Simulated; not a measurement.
# Geometry relaxation of PtSe2 (part 1 of 2)

PtSe2 (slab, 6 atoms in the cell), computed with DFT PBE+D3(BJ), scalar-relativistic, plane waves, PAW, PAW set soft_1, no spin polarisation.

The input holds or restrains some coordinates. Forces given for the steps count only the free coordinates. Figures and captions count atoms from 1; the log counts them from 0 in places.

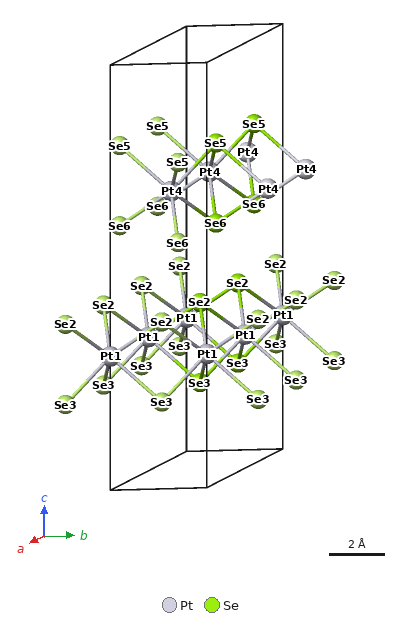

**Figure 1.** The structure as given in the input (ball-and-stick view of the 2 × 1 repeat of the cell, with the vacuum cut short, seen slightly off an axis; neighbours outside the cell are drawn fainter; atoms are numbered from 1 in the order of the input). An atom can appear more than once, as a periodic image.

Summary

- outcome: converged under the restraints of the input
- electrons treated: 100
- free energy: −46927.7163 eV
- work function, top face: 4.82 eV
- work function, bottom face: 4.82 eV
- Fermi energy: 3.499 eV
- gap on the k-point mesh: none (metallic)
- final volume: 259.11 Å³
- work function (upper face): 4.82 eV
- largest force (length of the vector) at the end, held atoms and coordinates included: 0.092 eV/Å
- hardware: 2 threads of Arm Neoverse V1, 24 GiB of memory available, shared host
- wall time: 3.9 min (CPU time 7.8 min)
- peak memory: 0.81 GiB

Spin–orbit coupling is left out, which matters for Pt.

Input file
```yaml
crystal:
  lattice:
    - [3.5659183294, 0.0, 0.0]
    - [-1.7829591647, 3.0881758611, 0.0]
    - [0.0, 0.0, 23.5292622539]
  atoms:
    - { symbol: Pt, position: [0.0, 0.0, 0.2564163557] }
    - { symbol: Se, position: [0.3333333333, 0.6666666667, 0.3194119121] }
    - { symbol: Se, position: [0.3333333333, 0.6666666667, 0.1912512152] }
    - { symbol: Pt, position: [0.6666666667, 1.5, 0.508499797] }
    - { symbol: Se, position: [0.3333333333, 0.8333333333, 0.5736655798] }
    - { symbol: Se, position: [0.3333333333, 0.8333333333, 0.4455111242] }
basis:
  ecutwfc: 420
kpoints:
  mp_grid: { grid: [9, 9, 1] }
hamiltonian:
  xc: pbe
  pseudopotentials: { kind: paw, paw: { folder: soft_1 } }
  dispersion: d3bj
scf:
  occupations: { method: gaussian, width: 0.1 }
output:
  forces: true
  eigenvalues: true
relax:
  adjacent_minimum: "off"
  f_tol: 0.003
  max_steps: 20
  constraints: [{ site: 2 }, { sites: [0, 1, 3, 4, 5], fix: xy }]
efield:
  axis: 3
  dipole_correction: true
  ramp_width: 0.04
```

Run as:
```bash
dft run input.yaml --threads 2 --pin off --max-ram 6144MiB --backend cpu --events-out ev --progress --plain --runs-dir out
```

What the program printed
```
Engine: dft, aarch64-unknown-linux-gnu
Pseudopotentials: kind: paw
Pseudopotential: Pt, paw, valence charge 18, recommended cutoff 420 eV (normal), [file]
Pseudopotential: Se, paw, valence charge 16, recommended cutoff 420 eV (normal), [file]
Functional definition: PBE
  parameter kappa = 0.804
  parameter beta = 0.06672455060314922
  exchange = pbe_x(kappa = kappa, mu = beta*pi^2/3)
  correlation = pbe_c(beta = beta)
Crystal: 6 atoms, lattice volume = 259.109 Å³
Basis set: ecut = 420 eV, 5017 PW (Γ), exchange–correlation on 48×48×320 points (8 copies of the dense FFT grid, shifted against one another)
Bands: 60, of which v1, the nominal top of the filled ones, is band 50 counted from 1 (49 counted from 0)
Symmetry: 1 space group operations
Space group: P1 (ITA 1), of the structure as read, at distance tolerance 6.4e-5 Å
k-points: 41 of 81 (time reversal used)
Non-local potential: Pt, projectors of the file, l = 0: 3, l = 1: 2, l = 2: 2, l = 3: 1
Non-local potential: Se, projectors of the file, l = 0: 2, l = 1: 2, l = 2: 3, l = 3: 1
PAW form: soft (Blöchl's): semilocal exchange-correlation on the pseudo side does not see the compensation charge
PAW one-centre angular grid: Pt, 590 points (default); XC on 64 Gauss nodes
PAW one-centre angular grid: Se, 590 points (default); XC on 64 Gauss nodes
Initial density: superposition of atomic densities (neutral atoms: chi_scale 0, normalization atom)
Initial wavefunctions: pseudopotential atomic-orbital guess
Functional: x = pbe(κ = 0.804, μ = 0.2195149727645171), c = pbe(β = 0.06672455060314922)
SCF iter   1: F=—  HF=-46928.747275 eV  |F-HF|=—  |Δ(HF+E_count)|=         —  Δρ=4.47e-2  dr2=5.91e0  ethr=3.10e-3  p=0.000 e·Å  D=2.80e-5 V/Å  ΔV_dip=-0.00 eV  dr2_dipole=3.47e-7  V_vac-E_F(+/−)=4.59/4.59 eV  ⟨swp⟩=7.4  Hψ=9579  notcnv=0  defer=22
efield: sawtooth ramp at fractional position 0.8625 (placed from the atoms, in the widest stretch of the axis that holds none; the zero of the levels goes with the place), width 0.0400; the density the first Hamiltonian is built on has a dipole p = 0.000 e·Å; the dipole correction subtracts the counter field D = 2.80e-5 V/Å, which shifts the + side's vacuum level by -0.00 eV against the − side's; the planar-averaged density in the ramp window peaks in size at 3.8e-5 e/Å³
preconditioner: auto → LDOS  [metal: Δε(μ)=0.006 eV  Ē_g=9.094 eV  σ=0.100 eV  W_gap=0.04  n_scr=70 (ndim 8)  ℏωp=15.3 eV  f_vac=0.489  D(μ)=3.47/eV (n_scr^D=10)  β→1.0]
SCF iter   2: F=—  HF=-46928.080813 eV  |F-HF|=—  |Δ(HF+E_count)|=   6.66e-1  Δρ=2.13e-2  dr2=1.12e0  ethr=3.10e-3  p=-0.000 e·Å  D=-2.71e-4 V/Å  ΔV_dip=0.01 eV  dr2_dipole=3.30e-4  V_vac-E_F(+/−)=4.81/4.80 eV  ⟨swp⟩=2.8  Hψ=5181  notcnv=0  defer=132
SCF iter   3: F=—  HF=-46927.748833 eV  |F-HF|=—  |Δ(HF+E_count)|=   3.32e-1  Δρ=5.83e-3  dr2=1.22e-1  ethr=1.12e-3  p=-0.000 e·Å  D=-9.84e-5 V/Å  ΔV_dip=0.00 eV  dr2_dipole=5.01e-5  V_vac-E_F(+/−)=4.90/4.90 eV  ⟨swp⟩=2.5  Hψ=4708  notcnv=0  defer=135
SCF iter   4: F=—  HF=-46927.713558 eV  |F-HF|=—  |Δ(HF+E_count)|=   3.53e-2  Δρ=1.27e-3  dr2=8.91e-3  ethr=1.22e-4  p=-0.000 e·Å  D=-1.96e-5 V/Å  ΔV_dip=0.00 eV  dr2_dipole=6.26e-7  V_vac-E_F(+/−)=4.80/4.80 eV  ⟨swp⟩=2.7  Hψ=4910  notcnv=0  defer=136
SCF iter   5: F=—  HF=-46927.712312 eV  |F-HF|=—  |Δ(HF+E_count)|=   1.25e-3  Δρ=2.63e-4  dr2=1.54e-4  ethr=8.91e-6  p=0.000 e·Å  D=1.13e-5 V/Å  ΔV_dip=-0.00 eV  dr2_dipole=6.87e-9  V_vac-E_F(+/−)=4.82/4.82 eV  ⟨swp⟩=2.0  Hψ=2990  notcnv=0  defer=136
SCF iter   6: F=—  HF=-46927.712422 eV  |F-HF|=—  |Δ(HF+E_count)|=   1.09e-4  Δρ=5.33e-5  dr2=1.49e-5  ethr=1.54e-7  p=0.000 e·Å  D=1.62e-5 V/Å  ΔV_dip=-0.00 eV  dr2_dipole=1.05e-8  V_vac-E_F(+/−)=4.81/4.81 eV  ⟨swp⟩=2.3  Hψ=4139  notcnv=0  defer=136
SCF iter   7: F=—  HF=-46927.712424 eV  |F-HF|=—  |Δ(HF+E_count)|=   1.98e-6  Δρ=1.02e-5  dr2=3.04e-7  ethr=1.49e-8  p=0.000 e·Å  D=1.48e-5 V/Å  ΔV_dip=-0.00 eV  dr2_dipole=3.48e-10  V_vac-E_F(+/−)=4.81/4.81 eV  ⟨swp⟩=2.3  Hψ=3763  notcnv=0  defer=136
iter 8 did not close the SCF: its close was put off until two iterations running show no level that it waits for move by more than its bar (scf_convergence_deferred on its scf_iter line)
SCF iter   8: F=-46927.712424 eV  HF=-46927.712424 eV  |F-HF|=4.99e-9  |Δ(HF+E_count)|=   1.86e-7  Δρ=1.99e-6  dr2=1.47e-8  ethr=2.25e-10  p=0.000 e·Å  D=1.81e-5 V/Å  ΔV_dip=-0.00 eV  dr2_dipole=3.41e-13  V_vac-E_F(+/−)=4.81/4.81 eV  ⟨swp⟩=15.0  Hψ=12554  notcnv=0
iter 9 did not close the SCF: its close was put off until two iterations running show no level that it waits for move by more than its bar (scf_convergence_deferred on its scf_iter line)
SCF iter   9: F=-46927.712424 eV  HF=-46927.712424 eV  |F-HF|=6.55e-10  |Δ(HF+E_count)|=   1.33e-8  Δρ=5.71e-7  dr2=2.33e-9  ethr=1.47e-11  p=0.000 e·Å  D=1.58e-5 V/Å  ΔV_dip=-0.00 eV  dr2_dipole=1.00e-12  V_vac-E_F(+/−)=4.81/4.81 eV  ⟨swp⟩=4.5  Hψ=7736  notcnv=0
SCF iter  10: F=-46927.712424 eV  HF=-46927.712424 eV  |F-HF|=5.09e-11  |Δ(HF+E_count)|=   1.99e-9  Δρ=1.80e-7  dr2=1.49e-10  ethr=2.33e-12  p=0.000 e·Å  D=1.67e-5 V/Å  ΔV_dip=-0.00 eV  dr2_dipole=1.49e-12  V_vac-E_F(+/−)=4.81/4.81 eV  ⟨swp⟩=3.4  Hψ=6619  notcnv=0
SCF 1 converged in 10 iterations: F = -46927.712424 eV  dr2 = 1.49e-10
  greatest PAW one-centre occupation: 1.000 electrons in one spin orbital (limit 2), on the Pt atom at site 3 (counted from 0), in its partial waves of l = 0
relax step   1: F+E_penalty+E_count = -46927.71242386 eV  Δ(F+E_penalty+E_count) = +0.000e0 eV  max|allowed force component| = 7.542e-2 eV/Å  Δτ_max = 0.0000 Å  (10 SCF iters, dr2 threshold 2.25e-7 eV, accepted)
Initial density: handed on by an earlier stage of this run
Initial wavefunctions: those handed on with the density
iter 1 solved again at ethr=8.10e-5 eV; its pass at ethr=3.10e-3 eV (dr2=8.10e-2 eV) is discarded
SCF iter   1: F=—  HF=-46927.722937 eV  |F-HF|=—  |Δ(HF+E_count)|=         —  Δρ=1.12e-2  dr2=7.98e-2  ethr=8.10e-5  p=-0.000 e·Å  D=-1.36e-5 V/Å  ΔV_dip=0.00 eV  dr2_dipole=1.07e-3  V_vac-E_F(+/−)=4.81/4.81 eV  ⟨swp⟩=1.2  Hψ=8846  notcnv=0  defer=124
efield: sawtooth ramp at fractional position 0.8625 (handed on by an earlier solve), width 0.0400; the density the first Hamiltonian is built on has a dipole p = -0.000 e·Å; the dipole correction subtracts the counter field D = -1.36e-5 V/Å, which shifts the + side's vacuum level by +0.00 eV against the − side's; the planar-averaged density in the ramp window peaks in size at 4.2e-6 e/Å³
preconditioner: auto → LDOS  [metal: Δε(μ)=0.011 eV  Ē_g=9.193 eV  σ=0.100 eV  W_gap=0.06  n_scr=70 (ndim 8)  ℏωp=15.3 eV  f_vac=0.497  D(μ)=2.56/eV (n_scr^D=10)  β→1.0]
SCF iter   2: F=—  HF=-46927.716830 eV  |F-HF|=—  |Δ(HF+E_count)|=   6.11e-3  Δρ=1.61e-3  dr2=1.51e-2  ethr=7.98e-5  p=0.001 e·Å  D=6.25e-4 V/Å  ΔV_dip=-0.01 eV  dr2_dipole=4.98e-5  V_vac-E_F(+/−)=4.83/4.85 eV  ⟨swp⟩=2.0  Hψ=4651  notcnv=0  defer=124
SCF iter   3: F=—  HF=-46927.714639 eV  |F-HF|=—  |Δ(HF+E_count)|=   2.19e-3  Δρ=6.34e-4  dr2=3.23e-3  ethr=1.51e-5  p=0.001 e·Å  D=8.04e-4 V/Å  ΔV_dip=-0.02 eV  dr2_dipole=7.13e-6  V_vac-E_F(+/−)=4.81/4.83 eV  ⟨swp⟩=2.0  Hψ=4340  notcnv=0  defer=124
SCF iter   4: F=—  HF=-46927.714089 eV  |F-HF|=—  |Δ(HF+E_count)|=   5.51e-4  Δρ=1.01e-4  dr2=8.55e-5  ethr=3.23e-6  p=0.000 e·Å  D=2.19e-4 V/Å  ΔV_dip=-0.01 eV  dr2_dipole=2.26e-8  V_vac-E_F(+/−)=4.83/4.83 eV  ⟨swp⟩=2.0  Hψ=4293  notcnv=0  defer=124
SCF iter   5: F=—  HF=-46927.714115 eV  |F-HF|=—  |Δ(HF+E_count)|=   2.63e-5  Δρ=4.27e-5  dr2=7.22e-6  ethr=8.55e-8  p=0.000 e·Å  D=1.45e-4 V/Å  ΔV_dip=-0.00 eV  dr2_dipole=2.27e-9  V_vac-E_F(+/−)=4.83/4.83 eV  ⟨swp⟩=2.0  Hψ=3171  notcnv=0  defer=124
iter 6 did not close the SCF: its close was put off until two iterations running show no level that it waits for move by more than its bar (scf_convergence_deferred on its scf_iter line)
SCF iter   6: F=-46927.714113 eV  HF=-46927.714113 eV  |F-HF|=4.02e-8  |Δ(HF+E_count)|=   2.10e-6  Δρ=7.72e-6  dr2=2.91e-7  ethr=3.56e-10  p=0.000 e·Å  D=1.56e-4 V/Å  ΔV_dip=-0.00 eV  dr2_dipole=6.77e-9  V_vac-E_F(+/−)=4.83/4.83 eV  ⟨swp⟩=12.3  Hψ=14052  notcnv=0
iter 7 did not close the SCF: its close was put off until two iterations running show no level that it waits for move by more than its bar (scf_convergence_deferred on its scf_iter line)
SCF iter   7: F=-46927.714113 eV  HF=-46927.714113 eV  |F-HF|=6.35e-9  |Δ(HF+E_count)|=   1.20e-7  Δρ=1.77e-6  dr2=1.37e-8  ethr=2.91e-10  p=0.000 e·Å  D=1.43e-4 V/Å  ΔV_dip=-0.00 eV  dr2_dipole=3.19e-10  V_vac-E_F(+/−)=4.83/4.83 eV  ⟨swp⟩=5.5  Hψ=9301  notcnv=0
SCF iter   8: F=-46927.714113 eV  HF=-46927.714113 eV  |F-HF|=7.28e-10  |Δ(HF+E_count)|=   1.40e-8  Δρ=6.06e-7  dr2=2.02e-9  ethr=1.37e-11  p=0.000 e·Å  D=1.44e-4 V/Å  ΔV_dip=-0.00 eV  dr2_dipole=2.53e-10  V_vac-E_F(+/−)=4.83/4.83 eV  ⟨swp⟩=4.5  Hψ=7366  notcnv=0
SCF 2 converged in 8 iterations: F = -46927.714113 eV  dr2 = 2.02e-9
relax step   2: F+E_penalty+E_count = -46927.71411292 eV  Δ(F+E_penalty+E_count) = -1.689e-3 eV  max|allowed force component| = 7.470e-2 eV/Å  Δτ_max = 0.1379 Å  (8 SCF iters, dr2 threshold 3.56e-7 eV, accepted)
SCF iter   1: F=—  HF=-46927.716809 eV  |F-HF|=—  |Δ(HF+E_count)|=         —  Δρ=2.82e-3  dr2=5.14e-3  ethr=4.80e-5  p=0.000 e·Å  D=1.53e-4 V/Å  ΔV_dip=-0.00 eV  dr2_dipole=7.22e-5  V_vac-E_F(+/−)=4.83/4.83 eV  ⟨swp⟩=3.4  Hψ=4708  notcnv=0  defer=133
efield: sawtooth ramp at fractional position 0.8625 (handed on by an earlier solve), width 0.0400; the density the first Hamiltonian is built on has a dipole p = 0.000 e·Å; the dipole correction subtracts the counter field D = 1.53e-4 V/Å, which shifts the + side's vacuum level by -0.00 eV against the − side's; the planar-averaged density in the ramp window peaks in size at 1.2e-5 e/Å³
preconditioner: auto → LDOS  [metal: Δε(μ)=0.015 eV  Ē_g=9.201 eV  σ=0.100 eV  W_gap=0.09  n_scr=70 (ndim 8)  ℏωp=15.3 eV  f_vac=0.496  D(μ)=2.63/eV (n_scr^D=10)  β→1.0]
SCF iter   2: F=—  HF=-46927.716283 eV  |F-HF|=—  |Δ(HF+E_count)|=   5.26e-4  Δρ=4.12e-4  dr2=1.13e-3  ethr=5.14e-6  p=-0.000 e·Å  D=-3.19e-4 V/Å  ΔV_dip=0.01 eV  dr2_dipole=6.79e-5  V_vac-E_F(+/−)=4.83/4.83 eV  ⟨swp⟩=2.0  Hψ=4862  notcnv=0  defer=133
SCF iter   3: F=—  HF=-46927.716125 eV  |F-HF|=—  |Δ(HF+E_count)|=   1.59e-4  Δρ=1.66e-4  dr2=1.89e-4  ethr=1.13e-6  p=-0.000 e·Å  D=-5.60e-5 V/Å  ΔV_dip=0.00 eV  dr2_dipole=4.14e-6  V_vac-E_F(+/−)=4.83/4.83 eV  ⟨swp⟩=2.0  Hψ=4255  notcnv=0  defer=133
SCF iter   4: F=—  HF=-46927.716122 eV  |F-HF|=—  |Δ(HF+E_count)|=   2.73e-6  Δρ=2.50e-5  dr2=3.99e-6  ethr=1.89e-7  p=-0.000 e·Å  D=-3.95e-5 V/Å  ΔV_dip=0.00 eV  dr2_dipole=6.65e-7  V_vac-E_F(+/−)=4.83/4.83 eV  ⟨swp⟩=2.0  Hψ=4255  notcnv=0  defer=133
SCF iter   5: F=—  HF=-46927.716121 eV  |F-HF|=—  |Δ(HF+E_count)|=   5.29e-7  Δρ=9.86e-6  dr2=4.45e-7  ethr=3.99e-9  p=-0.000 e·Å  D=-5.64e-6 V/Å  ΔV_dip=0.00 eV  dr2_dipole=7.44e-10  V_vac-E_F(+/−)=4.83/4.83 eV  ⟨swp⟩=3.4  Hψ=5051  notcnv=0  defer=133
SCF iter   6: F=-46927.716121 eV  HF=-46927.716121 eV  |F-HF|=8.26e-9  |Δ(HF+E_count)|=   4.10e-8  Δρ=2.40e-6  dr2=2.10e-8  ethr=3.49e-10  p=-0.000 e·Å  D=-1.20e-5 V/Å  ΔV_dip=0.00 eV  dr2_dipole=4.85e-11  V_vac-E_F(+/−)=4.83/4.83 eV  ⟨swp⟩=12.9  Hψ=11233  notcnv=0
SCF 3 converged in 6 iterations: F = -46927.716121 eV  dr2 = 2.10e-8
  greatest PAW one-centre occupation: 1.000 electrons in one spin orbital (limit 2), on the Pt atom at site 0 (counted from 0), in its partial waves of l = 0
relax step   3: F+E_penalty+E_count = -46927.71612126 eV  Δ(F+E_penalty+E_count) = -2.008e-3 eV  max|allowed force component| = 1.109e-2 eV/Å  Δτ_max = 0.0332 Å  (6 SCF iters, dr2 threshold 3.49e-7 eV, accepted)
SCF iter   1: F=—  HF=-46927.716451 eV  |F-HF|=—  |Δ(HF+E_count)|=         —  Δρ=1.49e-3  dr2=1.42e-3  ethr=1.46e-5  p=-0.000 e·Å  D=-6.42e-6 V/Å  ΔV_dip=0.00 eV  dr2_dipole=3.25e-7  V_vac-E_F(+/−)=4.83/4.83 eV  ⟨swp⟩=2.2  Hψ=4355  notcnv=0  defer=134
efield: sawtooth ramp at fractional position 0.8625 (handed on by an earlier solve), width 0.0400; the density the first Hamiltonian is built on has a dipole p = -0.000 e·Å; the dipole correction subtracts the counter field D = -6.42e-6 V/Å, which shifts the + side's vacuum level by +0.00 eV against the − side's; the planar-averaged density in the ramp window peaks in size at 1.8e-5 e/Å³
preconditioner: auto → LDOS  [metal: Δε(μ)=0.017 eV  Ē_g=9.195 eV  σ=0.100 eV  W_gap=0.10  n_scr=70 (ndim 8)  ℏωp=15.3 eV  f_vac=0.495  D(μ)=2.66/eV (n_scr^D=10)  β→1.0]
SCF iter   2: F=—  HF=-46927.716301 eV  |F-HF|=—  |Δ(HF+E_count)|=   1.50e-4  Δρ=2.07e-4  dr2=2.22e-4  ethr=1.42e-6  p=-0.000 e·Å  D=-2.00e-4 V/Å  ΔV_dip=0.00 eV  dr2_dipole=9.92e-6  V_vac-E_F(+/−)=4.83/4.82 eV  ⟨swp⟩=2.0  Hψ=4873  notcnv=0  defer=134
SCF iter   3: F=—  HF=-46927.716267 eV  |F-HF|=—  |Δ(HF+E_count)|=   3.40e-5  Δρ=8.55e-5  dr2=4.46e-5  ethr=2.22e-7  p=-0.000 e·Å  D=-1.09e-5 V/Å  ΔV_dip=0.00 eV  dr2_dipole=1.52e-6  V_vac-E_F(+/−)=4.82/4.82 eV  ⟨swp⟩=2.0  Hψ=4256  notcnv=0  defer=134
SCF iter   4: F=—  HF=-46927.716228 eV  |F-HF|=—  |Δ(HF+E_count)|=   3.99e-5  Δρ=1.17e-5  dr2=9.23e-7  ethr=4.46e-8  p=-0.000 e·Å  D=-1.69e-5 V/Å  ΔV_dip=0.00 eV  dr2_dipole=1.61e-7  V_vac-E_F(+/−)=4.82/4.82 eV  ⟨swp⟩=2.0  Hψ=4295  notcnv=0  defer=134
SCF iter   5: F=—  HF=-46927.716288 eV  |F-HF|=—  |Δ(HF+E_count)|=   6.07e-5  Δρ=4.91e-6  dr2=9.97e-8  ethr=9.23e-10  p=0.000 e·Å  D=7.29e-6 V/Å  ΔV_dip=-0.00 eV  dr2_dipole=7.20e-10  V_vac-E_F(+/−)=4.82/4.82 eV  ⟨swp⟩=2.0  Hψ=3455  notcnv=0  defer=134
SCF iter   6: F=-46927.716288 eV  HF=-46927.716288 eV  |F-HF|=1.68e-9  |Δ(HF+E_count)|=   2.81e-9  Δρ=1.11e-6  dr2=4.06e-9  ethr=9.00e-12  p=0.000 e·Å  D=5.46e-7 V/Å  ΔV_dip=-0.00 eV  dr2_dipole=4.01e-11  V_vac-E_F(+/−)=4.82/4.82 eV  ⟨swp⟩=10.8  Hψ=12933  notcnv=0
SCF 4 converged in 6 iterations: F = -46927.716288 eV  dr2 = 4.06e-9
relax step   4: F+E_penalty+E_count = -46927.71628823 eV  Δ(F+E_penalty+E_count) = -1.670e-4 eV  max|allowed force component| = 5.909e-3 eV/Å  Δτ_max = 0.0177 Å  (6 SCF iters, accepted)
```
